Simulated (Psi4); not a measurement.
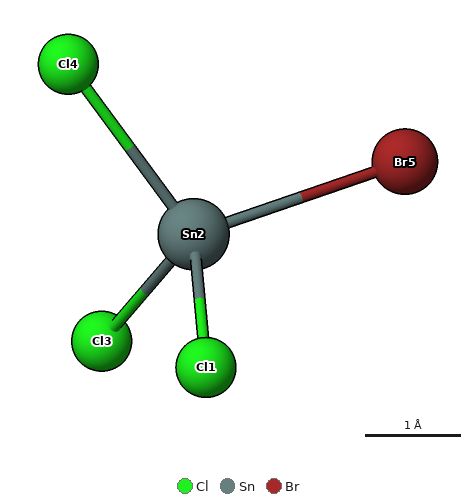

Fig. 1: The input geometry (ball-and-stick view, seen at a tilt; atoms are numbered from 1 in the order of the input). Sticks mark near contacts.

## Property calculation, with input and output: SnBrCl$_{3}$

- system: SnBrCl$_{3}$
- method: PBE0/def2-TZVPP, RKS, dispersion D4, core potentials def2 (Psi4 1.11)

The geometry was optimised with PBE0/def2-TZVP (4 decimals).

The program's output:
```
h
    h
    h

    -----------------------------------------------------------------------

   => Loading Basis Set <=

    Name: DEF2-TZVPP
    Role: ORBITAL
    Keyword: BASIS

    !!!  WARNING: ECP capability is in beta. Please check occupations closely.  !!!

   => PBE0-D4(BJ,EEQ)ATM: Empirical Dispersion <=

        a1 =       0.400856
        a2 =       5.029288
       alp =      16.000000
        s6 =       1.000000
        s8 =       1.200655
        s9 =       1.000000
        ga =       3.000000
        gc =       2.000000
        wf =       6.000000

         ---------------------------------------------------------
                                   SCF
                              RKS Reference
                        2 Threads,   3147 MiB Core
         ---------------------------------------------------------

  ==> Geometry <==

    Molecular point group: c1
    Full point group: C1

    Geometry (in Angstrom), charge = 0, multiplicity = 1:

       Center              X                  Y                   Z               Mass
    ------------   -----------------  -----------------  -----------------  -----------------
         CL          -1.095805948657    -0.568202483130     2.101722522818    34.968852682000
         SN          -0.032805948657    -0.349102483130     0.085322522818   119.902201630000
         CL           2.035094051343    -1.325602483130     0.227122522818    34.968852682000
         CL          -1.262805948657    -1.435902483130    -1.512677477182    34.968852682000
         BR           0.193194051343     2.005797516870    -0.491277477182    78.918337600000

  Running in c1 symmetry.

  Rotational constants: A =      0.03472  B =      0.02292  C =      0.02288 [cm^-1]
  Rotational constants: A =   1040.97471  B =    687.26120  C =    685.91394 [MHz]
  Nuclear repulsion =  793.490193450613333

  Charge       = 0
  Multiplicity = 1
  Electrons    = 108
  Nalpha       = 54
  Nbeta        = 54

  ==> Algorithm <==

  SCF Algorithm Type is DF.
  DIIS enabled.
  MOM disabled.
  Fractional occupation disabled.
  Guess Type is SAD.
  Energy threshold   = 1.00e-06
  Density threshold  = 1.00e-06
  Integral threshold = 1.00e-12

  ==> Primary Basis <==

  Basis Set: DEF2-TZVPP
    Blend: DEF2-TZVPP
    Number of shells: 74
    Number of basis functions: 224
    Number of Cartesian functions: 258
    Spherical Harmonics?: true
    Max angular momentum: 3

  Core potential: DEF2-TZVPP
    Number of shells: 4
    Number of ECP primitives: 18
    Number of ECP core electrons: 28
    Max angular momentum: 3

  ==> DFT Potential <==

   => LibXC <=

    Version 7.1.2

   => Composite Functional: PBE0-D4BJEEQATM <=

    PBE0-d4bjeeqatm Hyb-GGA Exchange-Correlation Functional

    Deriv               =              1
    GGA                 =           TRUE
    Meta                =          FALSE

    Exchange Hybrid     =           TRUE
    MP2 Hybrid          =          FALSE

   => Exchange Functionals <=

    0.7500   Perdew, Burke & Ernzerhof

   => Exact (HF) Exchange <=

    0.2500               HF

   => Correlation Functionals <=

    1.0000   Perdew, Burke & Ernzerhof

   => LibXC Density Thresholds  <==

    XC_HYB_GGA_XC_PBEH:  1.00E-15

   => Molecular Quadrature <=

    Radial Scheme          =       TREUTLER
    Pruning Scheme         =           NONE
    Nuclear Scheme         =       TREUTLER

    Blocking Scheme        =         OCTREE
    BS radius alpha        =              1
    Pruning alpha          =              1
    Radial Points          =             99
    Spherical Points       =            590
    Total Points           =         275544
    Total Blocks           =           2191
    Max Points             =            256
    Max Functions          =            182
    Weights Tolerance      =       1.00E-15

   => Loading Basis Set <=

    Name: (DEF2-TZVPP AUX)
    Role: JKFIT
    Keyword: DF_BASIS_SCF

  ==> Integral Setup <==

  DFHelper Memory: AOs need 0.304 GiB; user supplied 1.312 GiB.
  SCF_SUBTYPE=INCORE selected. In-core MEM_DF algorithm will be used.
  Using in-core AOs.

  ==> MemDFJK: Density-Fitted J/K Matrices <==

    J tasked:                   Yes
    K tasked:                   Yes
    wK tasked:                   No
    Memory [MiB]:              1343
    Algorithm:                 Core
    Schwarz Cutoff:           1E-12
    Mask sparsity (%):      12.0615
    Fitting Condition:        1E-10

   => Auxiliary Basis Set <=

  Basis Set: (DEF2-TZVPP AUX)
    Blend: DEF2-UNIVERSAL-JKFIT
    Number of shells: 220
    Number of basis functions: 868
    Number of Cartesian functions: 1145
    Spherical Harmonics?: true
    Max angular momentum: 5

  Cached 100.0% of DFT collocation blocks in 0.993 [GiB].

  Minimum eigenvalue in the overlap matrix is 3.8968472612E-03.
  Reciprocal condition number of the overlap matrix is 9.0480273175E-04.
    Using symmetric orthogonalization.

  ==> Pre-Iterations <==

  SCF Guess: Superposition of Atomic Densities via on-the-fly atomic UHF (no occupation information).

 WARNING: Atomic UHF is not converging! Try casting from a smaller basis or call Rob at CCMST.
   -------------------------
    Irrep   Nso     Nmo
   -------------------------
     A        224     224
   -------------------------
    Total     224     224
   -------------------------

  ==> Iterations <==

                           Total Energy        Delta E     RMS |[F,P]|

   @DF-RKS iter SAD: -4166.00041371799853   -4.16600e+03   0.00000e+00
   @DF-RKS iter   1: -4168.02218275112682   -2.02177e+00   7.46383e-03 DIIS/ADIIS
   @DF-RKS iter   2: -4167.99322440264496    2.89583e-02   7.17326e-03 DIIS/ADIIS
   @DF-RKS iter   3: -4168.53417622225970   -5.40952e-01   8.76338e-04 DIIS/ADIIS
   @DF-RKS iter   4: -4168.55037656317018   -1.62003e-02   2.71855e-04 DIIS/ADIIS
   @DF-RKS iter   5: -4168.55200368475653   -1.62712e-03   7.39302e-05 DIIS
   @DF-RKS iter   6: -4168.55212767513149   -1.23990e-04   9.06217e-06 DIIS
   @DF-RKS iter   7: -4168.55212976546591   -2.09033e-06   2.10664e-06 DIIS
   @DF-RKS iter   8: -4168.55212984224363   -7.67777e-08   4.07130e-07 DIIS
  Energy and wave function converged.

  ==> Post-Iterations <==

   Electrons on quadrature grid:
      Ntotal   =  107.9999977276 ; deviation = -2.272e-06

    Orbital Energies [Eh]
    ---------------------

    Doubly Occupied:

       1A   -483.289692     2A   -101.726839     3A   -101.726728
       4A   -101.726712     5A    -62.689752     6A    -56.462827
       7A    -56.460153     8A    -56.460152     9A     -9.553066
      10A     -9.552980    11A     -9.552952    12A     -8.808518
      13A     -7.285553    14A     -7.285462    15A     -7.285433
      16A     -7.279537    17A     -7.279532    18A     -7.279449
      19A     -7.279447    20A     -7.279424    21A     -7.279418
      22A     -6.617784    23A     -6.609145    24A     -6.609141
      25A     -5.242136    26A     -3.575098    27A     -3.574797
      28A     -3.574769    29A     -2.703694    30A     -2.701129
      31A     -2.701127    32A     -2.694099    33A     -2.694097
      34A     -1.144506    35A     -1.144453    36A     -1.142983
      37A     -1.137449    38A     -1.137423    39A     -0.879245
      40A     -0.851260    41A     -0.851147    42A     -0.815018
      43A     -0.552602    44A     -0.431793    45A     -0.431634
      46A     -0.423884    47A     -0.371953    48A     -0.371847
      49A     -0.363394    50A     -0.363283    51A     -0.362726
      52A     -0.356714    53A     -0.341912    54A     -0.341892

    Virtual:

      55A     -0.119925    56A     -0.008376    57A     -0.007901
      58A     -0.006285    59A      0.085142    60A      0.092050
      61A      0.092057    62A      0.106010    63A      0.160652
      64A      0.160750    65A      0.163205    66A      0.185940
      67A      0.185956    68A      0.253128    69A      0.253139
      70A      0.253203    71A      0.271378    72A      0.271405
      73A      0.293091    74A      0.310748    75A      0.310852
      76A      0.313838    77A      0.327639    78A      0.337191
      79A      0.337462    80A      0.341456    81A      0.341496
      82A      0.394547    83A      0.404971    84A      0.405205
      85A      0.434145    86A      0.434267    87A      0.466388
      88A      0.467976    89A      0.487382    90A      0.487421
      91A      0.504747    92A      0.519363    93A      0.519904
      94A      0.553539    95A      0.553925    96A      0.561964
      97A      0.582119    98A      0.716992    99A      0.717731
     100A      0.738571   101A      0.771523   102A      0.771730
     103A      0.854522   104A      0.876265   105A      0.876438
     106A      0.918318   107A      0.925241   108A      0.925305
     109A      0.930180   110A      0.994554   111A      1.010273
     112A      1.010933   113A      1.035211   114A      1.101332
     115A      1.101750   116A      1.191081   117A      1.277932
     118A      1.279066   119A      1.348378   120A      1.348423
     121A      1.407251   122A      1.407296   123A      1.438954
     124A      1.507425   125A      1.507776   126A      1.526566
     127A      1.526649   128A      1.609430   129A      1.609455
     130A      1.617292   131A      1.683494   132A      1.683517
     133A      1.721102   134A      1.731793   135A      1.731956
     136A      1.762468   137A      1.762921   138A      1.779340
     139A      1.780475   140A      1.811036   141A      1.830572
     142A      1.831046   143A      1.871161   144A      1.890558
     145A      1.890985   146A      1.937602   147A      1.938167
     148A      1.999387   149A      2.039765   150A      2.044145
     151A      2.044206   152A      2.068144   153A      2.069254
     154A      2.069284   155A      2.070541   156A      2.070572
     157A      2.070705   158A      2.077790   159A      2.082268
     160A      2.082507   161A      2.122847   162A      2.127158
     163A      2.127886   164A      2.140788   165A      2.205640
     166A      2.205946   167A      2.211509   168A      2.237967
     169A      2.238016   170A      2.248168   171A      2.264495
     172A      2.265003   173A      2.284319   174A      2.306228
     175A      2.307631   176A      2.383953   177A      2.553304
     178A      2.553974   179A      2.570153   180A      2.602661
     181A      2.603310   182A      2.628410   183A      2.650818
     184A      2.823487   185A      2.825512   186A      3.763428
     187A      4.007015   188A      4.007082   189A      4.088245
     190A      4.088365   191A      4.172602   192A      7.479606
     193A      8.041991   194A      8.042102   195A      8.042982
     196A      8.063002   197A      8.063182   198A      8.081152
     199A      8.096832   200A      8.123079   201A      8.123382
     202A      8.151803   203A      8.181971   204A      8.189073
     205A      8.189289   206A      8.205625   207A      8.206399
     208A     10.717676   209A     10.717780   210A     10.751398
     211A     10.756765   212A     10.756867   213A     10.769643
     214A     10.927350   215A     10.952410   216A     10.952782
     217A     25.019650   218A     25.021115   219A     25.023055
     220A     36.479686   221A     36.861605   222A     36.898534
     223A     36.899006   224A    113.598278

    Final Occupation by Irrep:
              A
    DOCC [    54 ]
    NA   [    54 ]
    NB   [    54 ]

  @DF-RKS Final Energy: -4168.55212984224363

   => Energetics <=

    Nuclear Repulsion Energy =            793.4901934506133330
    One-Electron Energy =               -7448.1577215101906404
    Two-Electron Energy =                2632.3229976171496673
    DFT Exchange-Correlation Energy =    -146.1991465971326534
    Empirical Dispersion Energy =          -0.0084528026833585
    VV10 Nonlocal Energy =                  0.0000000000000000
    Total Energy =                      -4168.5521298422436303

Computation Completed

Properties will be evaluated at   0.000000,   0.000000,   0.000000 [a0]

Properties computed using the SCF density matrix

 Multipole Moments:

 ------------------------------------------------------------------------------------
     Multipole            Electronic (a.u.)      Nuclear  (a.u.)        Total (a.u.)
 ------------------------------------------------------------------------------------

 L = 1.  Multiply by 2.5417464519 to convert [e a0] to [Debye]
 Dipole X            :         -1.0001173            1.0209388            0.0208215
 Dipole Y            :        -10.9893539           11.1827035            0.1933496
 Dipole Z            :          2.6792810           -2.7264355           -0.0471545
 Magnitude           :                                                    0.2001028

 ------------------------------------------------------------------------------------

	total time  =         26 seconds =       0.43 minutes

Properties will be evaluated at   0.000000,   0.000000,   0.000000 [a0]
OEProp: No title given, name of density matrix used for the following properties is 'SCF density'

 Multipole Moments:

 ------------------------------------------------------------------------------------
     Multipole            Electronic (a.u.)      Nuclear  (a.u.)        Total (a.u.)
 ------------------------------------------------------------------------------------

 L = 1.  Multiply by 2.5417464519 to convert [e a0] to [Debye]
 Dipole X            :         -1.0001173            1.0209388            0.0208215
 Dipole Y            :        -10.9893539           11.1827035            0.1933496
 Dipole Z            :          2.6792810           -2.7264355           -0.0471545
 Magnitude           :                                                    0.2001028

 ------------------------------------------------------------------------------------
  Mulliken Charges: (a.u.)
   Center  Symbol    Alpha    Beta     Spin     Total
       1    CL     8.64689  8.64689  0.00000 -0.29378
       2    SN    10.43569 10.43569  0.00000  1.12862
       3    CL     8.64686  8.64686  0.00000 -0.29373
       4    CL     8.64694  8.64694  0.00000 -0.29387
       5    BR    17.62362 17.62362  0.00000 -0.24725

   Total alpha = 54.00000, Total beta = 54.00000, Total charge = -0.00000

  Lowdin Charges: (a.u.)
   Center  Symbol    Alpha    Beta     Spin     Total
       1    CL     8.44708  8.44708  0.00000  0.10585
       2    SN    11.22216 11.22216  0.00000 -0.44431
       3    CL     8.44747  8.44747  0.00000  0.10506
       4    CL     8.44737  8.44737  0.00000  0.10525
       5    BR    17.43592 17.43592  0.00000  0.12815

  Total alpha = 54.00000, Total beta = 54.00000, Total charge = -0.00000

  Wiberg Bond Indices using Orthogonal Lowdin Orbitals:

  Irrep: 1 Size: 5 x 5

                 1                   2                   3                   4                   5

    1     0.00000000000000     1.68004931195299     0.05449707574517     0.05472908421290     0.06454424341721
    2     1.68004931195299     0.00000000000000     1.67840218850179     1.67888010127042     1.69725513966961
    3     0.05449707574517     1.67840218850179     0.00000000000000     0.05436803586230     0.06468906417564
    4     0.05472908421290     1.67888010127042     0.05436803586230     0.00000000000000     0.06460015963141
    5     0.06454424341721     1.69725513966961     0.06468906417564     0.06460015963141     0.00000000000000

  Atomic Valences:

 #  #
 Irrep: 1
      1:    1.853819715328270
      2:    6.734586741394813
      3:    1.851956364284896
      4:    1.852577380977021
      5:    1.891088606893870
```

Standard output:
```
pbe0-d4 energy: -4168.5521298422 Eh
CURRENT ENERGY                                  -4168.5521298422
CURRENT REFERENCE ENERGY                        -4168.5521298422
DD SOLVATION ENERGY                                 0.0000000000
DFT FUNCTIONAL TOTAL ENERGY                     -4168.5436770396
DFT TOTAL ENERGY                                -4168.5521298422
DFT VV10 ENERGY                                     0.0000000000
DFT XC ENERGY                                    -146.1991465971
DISPERSION CORRECTION ENERGY                       -0.0084528027
GRID ELECTRONS ALPHA                               53.9999988638
GRID ELECTRONS BETA                                53.9999988638
GRID ELECTRONS TOTAL                              107.9999977276
NUCLEAR REPULSION ENERGY                          793.4901934506
ONE-ELECTRON ENERGY                             -7448.1577215102
PBE0-D4(BJ,EEQ)ATM DISPERSION CORRECTION ENERGY      -0.0084528027
PCM POLARIZATION ENERGY                             0.0000000000
PE ENERGY                                           0.0000000000
SCF ITERATION ENERGY                            -4168.5521298422
SCF ITERATIONS                                      8.0000000000
SCF TOTAL ENERGY                                -4168.5521298422
TWO-ELECTRON ENERGY                              2632.3229976171
XC GRID RADIAL POINTS                              99.0000000000
XC GRID SPHERICAL POINTS                          590.0000000000
XC GRID TOTAL POINTS                           275544.0000000000
```

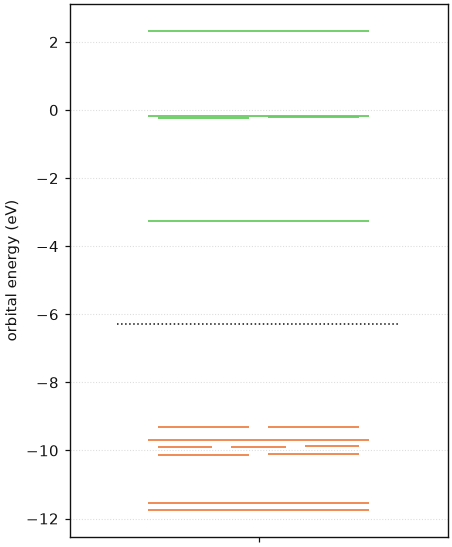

Fig. 2: Orbital energies near the frontier; the dotted line parts filled from empty levels, and levels within 0.02 eV of each other stand side by side. Highest filled −9.30 eV, lowest empty −3.26 eV, 6.04 eV apart.

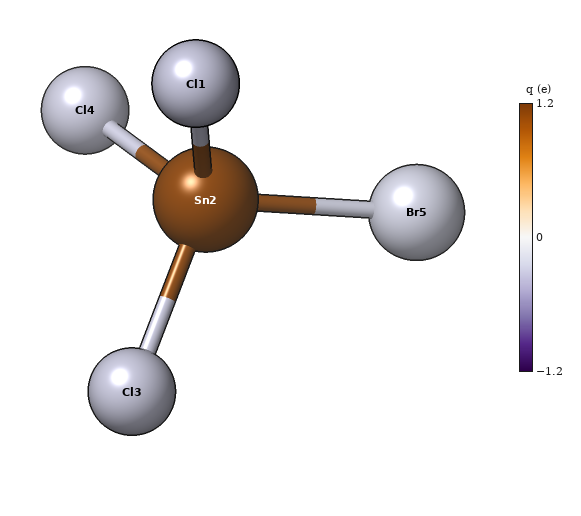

Fig. 3: Mulliken charges, as the colour of each atom (ball-and-stick view, seen at a tilt; atoms are numbered from 1 in the order of the input). By element: Cl −0.29, Sn +1.13 and Br −0.25 e.

This output came from the following input.

The input (calc.py):
```python
import psi4
from rdkit import Chem

psi4.set_memory('3300 MB')
psi4.set_num_threads(2)
psi4.set_output_file('run.log', False)

rd = Chem.SDMolSupplier('brcl3sn.sdf', removeHs=False, sanitize=False)[0]
xyz = rd.GetConformer().GetPositions()
atoms = '\n'.join(f'{a.GetSymbol()} {x:.4f} {y:.4f} {z:.4f}' for a, (x, y, z) in zip(rd.GetAtoms(), xyz))
m = psi4.geometry('0 1\n' + atoms + '\nsymmetry c1')

psi4.set_options({
    'basis': 'def2-TZVPP',
    'scf_type': 'df',
    'dft_radial_points': 99,
    'dft_spherical_points': 590,
})

e, wfn = psi4.energy("pbe0-d4", molecule=m, return_wfn=True)
psi4.oeprop(wfn, "DIPOLE", "MULLIKEN_CHARGES", "LOWDIN_CHARGES", "WIBERG_LOWDIN_INDICES")
print(f'pbe0-d4 energy: {e:.10f} Eh')
for k, v in sorted(psi4.core.scalar_variables().items()):
    print(f'{k:45s} {v:18.10f}')
```

File brcl3sn.sdf:
```

     RDKit          3D

  5  4  0  0  0  0  0  0  0  0999 V2000
   -1.0697   -0.2385    2.0124 Cl  0  0  0  0  0  0  0  0  0  0  0  0
   -0.0067   -0.0194   -0.0040 Sn  0  0  0  0  0  4  0  0  0  0  0  0
    2.0612   -0.9959    0.1378 Cl  0  0  0  0  0  0  0  0  0  0  0  0
   -1.2367   -1.1062   -1.6020 Cl  0  0  0  0  0  0  0  0  0  0  0  0
    0.2193    2.3355   -0.5806 Br  0  0  0  0  0  0  0  0  0  0  0  0
  2  1  1  0
  3  2  1  0
  4  2  1  0
  5  2  1  0
M  END
$$$$
```

Launched with:
```bash
python calc.py
```

Key numbers:

```csv
quantity,value
outcome,converged
total energy,−4168.552130 hartree
dispersion energy,−0.008453 hartree
basis functions,224
HOMO,−9.30 eV
LUMO,−3.26 eV
dipole moment,0.51 D
hardware,"2 threads of Intel Xeon @ 2.50GHz (Skylake/Cascade Lake), 189 GiB of memory available, shared host"
wall time,30 s (CPU time 65 s)
peak memory,1.7 GiB
```
